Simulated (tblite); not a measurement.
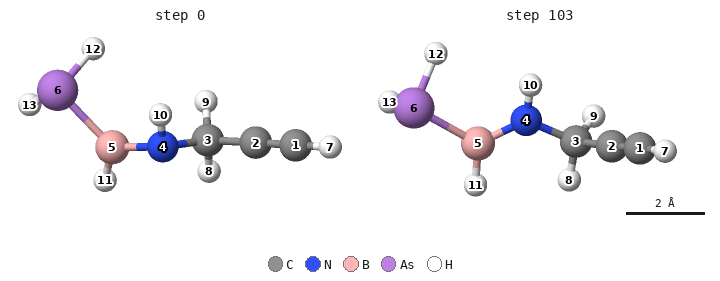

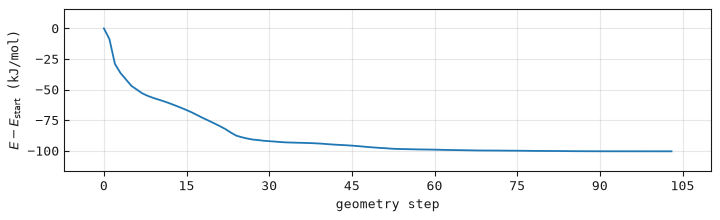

First and last geometry of a relaxation of C₃H₇AsBN, with the history of the run. Style: ball-and-stick. Shown at a tilt.

These are results of GFN2-xTB geometry optimisation, gas phase in tblite 0.8.0, not measurements. 

> What do the curves and the structures tell?

It converged. The largest move after the best rigid fit is that of H10, 1.29 Å. Largest moves by element: H 1.29 Å, N 1.04 Å, As 0.62 Å, C 0.51 Å, B 0.19 Å. Near-neighbour distances that change, for instance: N4–B5 1.529 → 1.377 Å, As6–H13 1.554 → 1.505 Å, As6–H12 1.559 → 1.512 Å, N4–H10 1.048 → 1.013 Å. Among the angles between lasting bonds that change: C3–N4–B5 110.9° → 127.6°, B5–N4–H10 106.9° → 120.9°, H12–As6–H13 93.7° → 89.4°. Among other motions, groups turn about B5–As6 by about 50°. After 103 geometry steps the energy has fallen by 100.4 kJ/mol.

The GFN2-xTB geometry optimisation behind this (13 atoms in its input) took 1.5 s (wall time) on one thread of Intel Xeon at 2.5 GHz, with a peak memory of 0.18 GiB. The host was shared, so the time is rough.
